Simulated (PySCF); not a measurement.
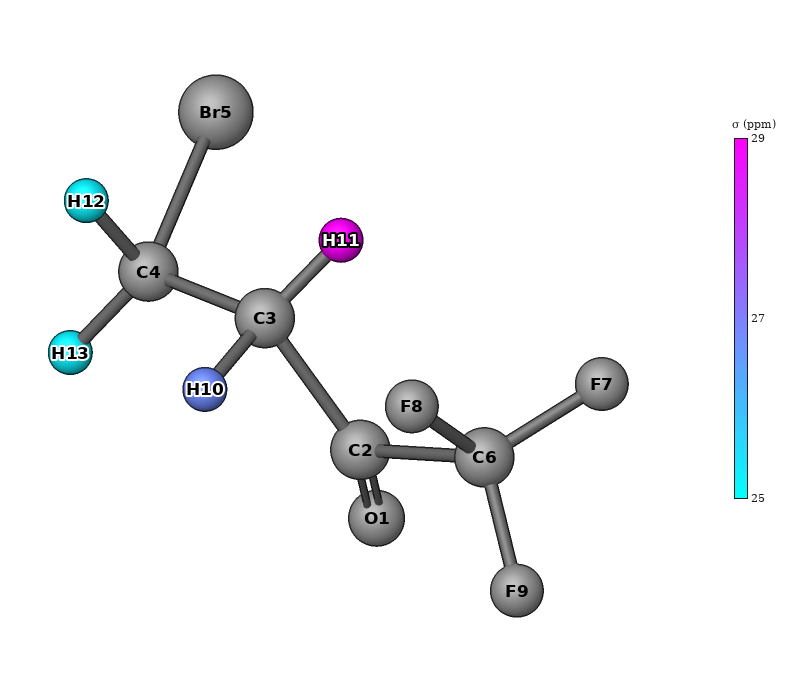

Atoms are coloured by their isotropic NMR shieldings (H only, the others grey). Geometry: a frame of a GFN2-xTB molecular-dynamics simulation, not a minimum. Properties computed with GIAO PBE0/pcSseg-1 NMR shielding, non-relativistic, gas phase (PySCF 2.14.0).

Which H atom is the most shielded (lowest chemical shift)?

Answer. H11 (28.98 ppm).

Which H atom is the least shielded (highest chemical shift)?

Answer. H12 (25.21 ppm).

How wide is the range of H shifts?

Answer. 3.77 ppm.

List the isotropic NMR shieldings of the H atoms.

```csv
atom,σ (ppm)
H10,26.79
H11,28.98
H12,25.21
H13,25.23
```

Time and hardware: the PBE0/pcSseg-1 NMR shielding run behind this (13 atoms in its input) took 74 s on one thread (processor not recorded).
